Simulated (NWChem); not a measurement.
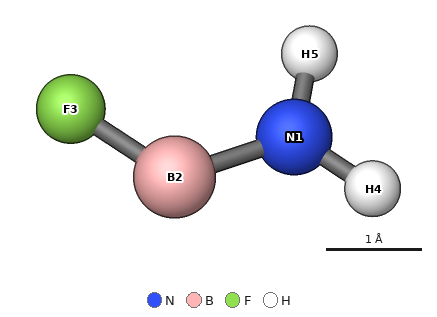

*The structure as given in the input (ball-and-stick view, seen at a tilt; atoms are numbered from 1 in the order of the input).*

Bond lengths as drawn: B–F 1.32 Å, B–N 1.38 Å and H–N 1.00 to 1.01 Å.

# Property calculation, with input and output: BNH₂F (part 1 of 2)

BNH₂F, multiplicity 2, SMILES N[B]F, computed with PBE/6-311++G(3df,3pd), UKS (NWChem 7.3.0).

The geometry comes from this level: PBE0-D4/def2-TZVP.

## The input
```
START bfh2n
TITLE "BFH2N"
memory total 2200 mb
GEOMETRY noautosym nocenter noautoz
   N       -0.315200       0.284600      -0.298300
   B        0.256800      -0.904700       0.119300
   F        1.186500      -0.957100       1.060600
   H       -1.019600       0.322000      -1.012000
   H       -0.058500       1.181700       0.088900
END
BASIS spherical bse
   * library "6-311++G(3df,3pd)"
END
DFT
   xc xpbe96 cpbe96
   mult 2
   grid fine
   convergence energy 1e-08
   iterations 100
   mulliken
   noprint "final vectors analysis"
END
PROPERTY
   dipole
   quadrupole
   mulliken
END
TASK dft property
```

Machine: 1 thread of Intel Xeon (Sapphire Rapids), 16 GiB of memory available, shared host.

Launched with:
```bash
nwchem bfh2n.nw > bfh2n.out
```

## Log
```
Northwest Computational Chemistry Package (NWChem) 7.3.0
             --------------------------------------------------------

           Job information
           ---------------

    nwchem branch   = 7.3.0
    use scalapack   = T
    input           = bfh2n.nw
    prefix          = bfh2n.
    data base       = ./bfh2n.db
    status          = startup
    nproc           =        1

           Memory information
           ------------------

    heap     =     72089598 doubles =      550.0 Mbytes
    stack    =     72089595 doubles =      550.0 Mbytes
    global   =    144179200 doubles =     1100.0 Mbytes (distinct from heap & stack)
    total    =    288358393 doubles =     2200.0 Mbytes
    verify   = yes
    hardfail = no

           Directory information
           ---------------------

  0 permanent = .
  0 scratch   = .

                                NWChem Input Module
                                -------------------

                                       BFH2N
                                       -----

 Scaling coordinates for geometry "geometry" by  1.889725989
 (inverse scale =  0.529177249)

                             Geometry "geometry" -> ""
                             -------------------------

 Output coordinates in angstroms (scale by  1.889725989 to convert to a.u.)

  No.       Tag          Charge          X              Y              Z
 ---- ---------------- ---------- -------------- -------------- --------------
    1 N                    7.0000    -0.31520000     0.28460000    -0.29830000
    2 B                    5.0000     0.25680000    -0.90470000     0.11930000
    3 F                    9.0000     1.18650000    -0.95710000     1.06060000
    4 H                    1.0000    -1.01960000     0.32200000    -1.01200000
    5 H                    1.0000    -0.05850000     1.18170000     0.08890000

      Atomic Mass
      -----------

      N                 14.003070
      B                 11.009310
      F                 18.998400
      H                  1.007825

 Effective nuclear repulsion energy (a.u.)      58.8227928528

            Nuclear Dipole moment (a.u.)
            ----------------------------
        X                 Y               Z
 ---------------- ---------------- ----------------
    16.3990421289   -18.2197931189    13.4750691068

            XYZ format geometry
            -------------------
     5
 geometry
 N                    -0.31520000     0.28460000    -0.29830000
 B                     0.25680000    -0.90470000     0.11930000
 F                     1.18650000    -0.95710000     1.06060000
 H                    -1.01960000     0.32200000    -1.01200000
 H                    -0.05850000     1.18170000     0.08890000

 ==============================================================================
                                internuclear distances
 ------------------------------------------------------------------------------
       center one      |      center two      | atomic units |  angstroms
 ------------------------------------------------------------------------------
    2 B                |   1 N                |     2.61576  |     1.38420
    3 F                |   2 B                |     2.50211  |     1.32406
    4 H                |   1 N                |     1.89628  |     1.00347
    5 H                |   1 N                |     1.90910  |     1.01025
 ------------------------------------------------------------------------------
                         number of included internuclear distances:          4
 ==============================================================================

 ==============================================================================
                                 internuclear angles
 ------------------------------------------------------------------------------
        center 1       |       center 2       |       center 3       |  degrees
 ------------------------------------------------------------------------------
    2 B                |   1 N                |   4 H                |   122.46
    2 B                |   1 N                |   5 H                |   122.84
    4 H                |   1 N                |   5 H                |   114.70
    1 N                |   2 B                |   3 F                |   122.59
 ------------------------------------------------------------------------------
                            number of included internuclear angles:          4
 ==============================================================================

 Summary of "ao basis" -> "" (spherical)
 ------------------------------------------------------------------------------
       Tag                 Description            Shells   Functions and Types
 ---------------- ------------------------------  ------  ---------------------
 *                     6-311++G(3df,3pd)              on all atoms

  pbe96 is a nonlocal functional; adding pw91lda local functional.
                              NWChem Property Module
                              ----------------------

                                       BFH2N

  itol2e modified to match energy
  convergence criterion.

                                 NWChem DFT Module
                                 -----------------

                                       BFH2N

                      Basis "ao basis" -> "ao basis" (spherical)
                      -----
  [basis functions not shown]

 Summary of "ao basis" -> "ao basis" (spherical)
 ------------------------------------------------------------------------------
       Tag                 Description            Shells   Functions and Types
 ---------------- ------------------------------  ------  ---------------------
 N                     6-311++G(3df,3pd)            13       39   5s4p3d1f
 B                     6-311++G(3df,3pd)            13       39   5s4p3d1f
 F                     6-311++G(3df,3pd)            13       39   5s4p3d1f
 H                     6-311++G(3df,3pd)             8       18   4s3p1d

 Summary of "ao basis" -> "ao basis" (spherical)
 ------------------------------------------------------------------------------
       Tag                 Description            Shells   Functions and Types
 ---------------- ------------------------------  ------  ---------------------
 N                     6-311++G(3df,3pd)            13       39   5s4p3d1f
 B                     6-311++G(3df,3pd)            13       39   5s4p3d1f
 F                     6-311++G(3df,3pd)            13       39   5s4p3d1f
 H                     6-311++G(3df,3pd)             8       18   4s3p1d

  Caching 1-el integrals

            General Information
            -------------------
          SCF calculation type: DFT
          Wavefunction type:  spin polarized.
          No. of atoms     :     5
          No. of electrons :    23
           Alpha electrons :    12
            Beta electrons :    11
          Charge           :     0
          Spin multiplicity:     2
          Use of symmetry is: off; symmetry adaption is: off
          Maximum number of iterations: 100
          AO basis - number of functions:   153
                     number of shells:    55
          Convergence on energy requested:  1.00D-08
          Convergence on density requested:  1.00D-05
          Convergence on gradient requested:  5.00D-04

              XC Information
              --------------
          PerdewBurkeErnzerhof Exchange Functional  1.000
            Perdew 1991 LDA Correlation Functional  1.000 local
           PerdewBurkeErnz. Correlation Functional  1.000 non-local

             Grid Information
             ----------------
          Grid used for XC integration:  fine
          Radial quadrature: Mura-Knowles
          Angular quadrature: Lebedev.
          Tag              B.-S. Rad. Rad. Pts. Rad. Cut. Ang. Pts.
          ---              ---------- --------- --------- ---------
          N                   0.65       70          11.0       590
          B                   0.85       70          13.0       590
          F                   0.50       70          12.0       590
          H                   0.35       60          13.0       590
          Grid pruning is: on
          Number of quadrature shells:   330
          Spatial weights used:  Erf1

          Convergence Information
          -----------------------
          Convergence aids based upon iterative change in
          total energy or number of iterations.
          Levelshifting, if invoked, occurs when the
          HOMO/LUMO gap drops below (HL_TOL):  1.00D-02
          DIIS, if invoked, will attempt to extrapolate
          using up to (NFOCK): 10 stored Fock matrices.

                    Damping( 0%)  Levelshifting(0.5)       DIIS
                  --------------- ------------------- ---------------
          dE  on:    start            ASAP                start
          dE off:    2 iters        100 iters           100 iters

      Screening Tolerance Information
      -------------------------------
          Density screening/tol_rho:  1.00D-11
          AO Gaussian exp screening on grid/accAOfunc:  18
          CD Gaussian exp screening on grid/accCDfunc:  20
          XC Gaussian exp screening on grid/accXCfunc:  20
          Schwarz screening/accCoul:  1.00D-09

      Superposition of Atomic Density Guess
      -------------------------------------

 Sum of atomic energies:        -179.24889394

      Non-variational initial energy
      ------------------------------

 Total energy =    -180.277393
 1-e energy   =    -362.164271
 2-e energy   =     123.064085
 HOMO         =      -0.134005
 LUMO         =       0.038722

   Time after variat. SCF:      0.6

     ---------------------------------------------
      Total Density - Mulliken Population Analysis
     ---------------------------------------------

    Atom       Charge   Shell Charges
 -----------   ------   -------------------------------------------------------
    1 N    7     7.99   1.09  0.90  0.82  0.89  1.96  0.77  1.38  0.04  0.11  0.00  0.01  0.01  0.00
    2 B    5     4.79   1.13  0.86  0.29  0.68  0.61  0.75  0.16  0.12  0.01  0.01  0.14  0.00  0.05
    3 F    9     8.99   1.08  0.92  1.20  1.09  2.52  0.85  1.63 -0.32  0.03  0.00  0.00  0.00  0.00
    4 H    1     0.59   0.22  0.32  0.04 -0.00  0.00  0.03 -0.02  0.00
    5 H    1     0.64   0.22  0.32  0.06  0.02  0.00  0.03 -0.01  0.00

     --------------------------------------------
      Spin Density - Mulliken Population Analysis
     --------------------------------------------

    Atom       Charge   Shell Charges
 -----------   ------   -------------------------------------------------------
    1 N    7    -0.02   0.00 -0.00  0.01  0.03  0.03 -0.02 -0.01 -0.06 -0.01  0.00  0.00  0.01  0.00
    2 B    5     0.96   0.00 -0.00  0.07  0.10  0.15  0.39  0.09  0.13  0.01  0.00  0.01  0.00  0.00
    3 F    9    -0.02   0.00 -0.00  0.02  0.01  0.03 -0.01 -0.00 -0.04 -0.03  0.00  0.00  0.00  0.00
    4 H    1    -0.00   0.00  0.00  0.01 -0.01  0.00  0.00 -0.00  0.00
    5 H    1     0.08   0.01  0.02  0.03  0.02  0.00  0.00 -0.00  0.00
   Time prior to 1st pass:      0.6

 Grid_pts file          = ./bfh2n.gridpts.0
 Record size in doubles =  12289        No. of grid_pts per rec  =   3070
 Max. records in memory =     71        Max. recs in file   = *********

           Memory utilization after 1st SCF pass:
           Heap Space remaining (MW):       37.66            37657966
          Stack Space remaining (MW):       72.09            72088180
```

The NWChem run behind this (5 atoms in its input) took 58 s on one thread of Intel Xeon Platinum 8488C (Sapphire Rapids). The machine was shared with other jobs.
